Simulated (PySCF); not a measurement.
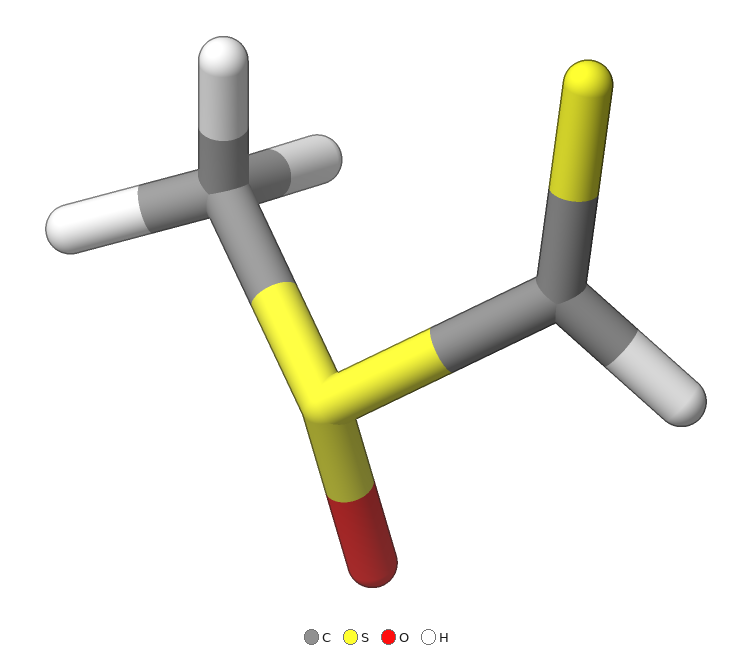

The geometry was computed by an optimisation with PBE0-D3(BJ)/def2-SVP. No frequency run is at hand to confirm it as a minimum.

What does the picture show?

Formula C₂H₄OS₂. As SMILES it reads `C[S@@](=O)C=S`. It has no ring. Among its groups: sulfoxide. This geometry has C1 symmetry. Coordination: 1 C tetrahedral; 1 S trigonal pyramidal; 1 C trigonal planar.

The PBE0-D3(BJ)/def2-SVP geometry optimisation behind this (9 atoms in its input) took 52 s of wall time on one thread (processor not recorded).
